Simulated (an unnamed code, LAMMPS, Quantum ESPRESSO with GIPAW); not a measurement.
# A simulated 17O 3Q-MAS spectrum of P8Zn4O24

The model is a phosphate glass of 36 atoms, P8Zn4O24, relaxed by DFT; shifts by GIPAW (PBE, against liquid water), field gradients by PAW. The triple-quantum MAS spectrum is simulated at 9.4 T (54.3 MHz, spin 5/2), sheared, with both axes in ppm so that δ_F1 = δ_iso − (10/17) δ_QIS and the centre of gravity δ_F2 = δ_iso + δ_QIS.

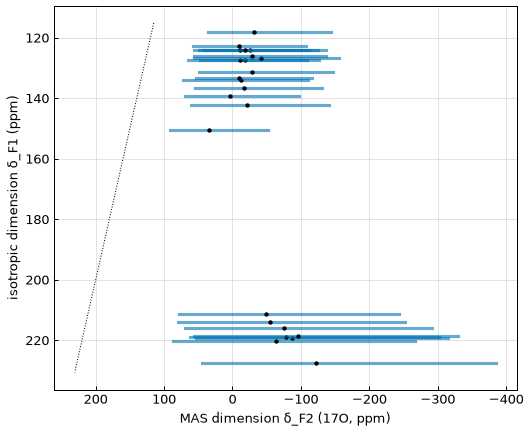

Each bar is the ridge of one atom, or of like atoms, drawn over its width; the dot is its centre of gravity, and the dotted line is δ_F1 = δ_F2.

```csv
ridge,atoms,δ_F1 (ppm),δ_F2 (ppm)
1,1,227.59,-122.19
2,1,220.18,-63.27
3,1,219.17,-86.43
4,1,218.81,-78.72
5,1,218.68,-95.15
6,1,216.09,-75.30
7,1,213.85,-54.17
8,1,211.21,-49.47
9,1,150.34,34.82
10,1,142.18,-21.06
11,1,139.08,3.93
12,1,136.66,-16.65
13,1,133.94,-12.42
14,1,133.21,-9.93
15,1,131.46,-28.03
16,1,127.44,-18.22
17,1,127.23,-11.63
18,1,126.51,-42.05
19,1,125.91,-29.08
20,1,124.18,-25.08
21,1,124.10,-11.69
22,1,123.99,-18.27
23,1,122.70,-9.63
24,1,118.10,-31.51
```

Q: What are the isotropic shift and the quadrupolar product behind each ridge?

δ_iso = (17 δ_F1 + 10 δ_F2) / 27 and δ_QIS = (17/27)(δ_F2 − δ_F1) = −6000 (P_Q/ν0)² ppm, with P_Q = |C_Q| (1 + η²/3)^½.

```csv
ridge,δ_iso (ppm),P_Q (MHz),surroundings in the model,mean bond (Å),bridge angle (°)
1,98.0,10.40,bridging P-O-P,1.598,152
2,115.2,9.36,bridging P-O-P,1.626,130
3,106.0,9.72,bridging P-O-P,1.604,147
4,108.6,9.59,bridging P-O-P,1.608,142
5,102.4,9.85,bridging P-O-P,1.612,146
6,108.2,9.49,bridging P-O-P,1.612,141
7,114.6,9.10,bridging P-O-P,1.619,136
8,114.7,8.98,bridging P-O-P,1.619,135
9,107.6,5.98,non-bridging P-O,1.478,-
10,81.7,7.10,non-bridging P-O,1.517,-
11,89.0,6.46,non-bridging P-O,1.492,-
12,79.9,6.88,non-bridging P-O,1.485,-
13,79.7,6.73,non-bridging P-O,1.540,-
14,80.2,6.65,non-bridging P-O,1.492,-
15,72.4,7.02,non-bridging P-O,1.494,-
16,73.5,6.71,non-bridging P-O,1.502,-
17,75.8,6.55,non-bridging P-O,1.501,-
18,64.1,7.22,non-bridging P-O,1.589,-
19,68.5,6.92,non-bridging P-O,1.537,-
20,68.9,6.79,non-bridging P-O,1.496,-
21,73.8,6.48,non-bridging P-O,1.501,-
22,71.3,6.63,non-bridging P-O,1.476,-
23,73.7,6.40,non-bridging P-O,1.513,-
24,62.7,6.80,non-bridging P-O,1.502,-
```

The last columns come from the model and can't be read from the spectrum alone. Sites with P_Q over about 8 MHz are hard to excite and would be weak in a measured spectrum. By surroundings the 17O shifts are bridging P-O-P: 98.0 to 115.2; non-bridging P-O: 62.7 to 107.6 ppm. The shares of structural units belong to this one small cell, cooled at 10 K/ps, and are not those of a real glass. In tests on four oxide crystals this set-up gave field gradients 4 to 9 % above those of a second PAW code at oxygen, and 6 % below at Al in corundum. The k mesh (2×2×2, shifted) is coarse and was not converged for this cell. The reference line of 17O has a scatter of 5.0 ppm.

Measured cost of this study's runs, whether or not they are used above (PBE, ZnP2O6, 36 atoms, k-mesh 2×2×2), on shared hosts:

| program | run | cutoff | hardware | wall time |
| --- | --- | --- | --- | --- |
| unnamed code | SCF and fields at the nuclei | 420 eV | 4 threads of Arm Neoverse V1 | 23 s |

Each time is that of one step. Some steps read the files of earlier runs, which need not all be listed here.

[Logs are printed without paths, hosts, clocks, repeated set-up lines and the standing remarks that a program may print on its own settings, such as how far it seeks lower states.]

[Hosts, paths, dates, database ids (printed as entryN), source tags and the programs' standing remarks are cut or masked in the printed files.]

[Where a shifted k mesh is named, it is that of the shielding runs; field gradients and relaxations by the unnamed code can have run on the unshifted mesh.]

[This study's Quantum ESPRESSO runs used a patched development version (8.0dev).]
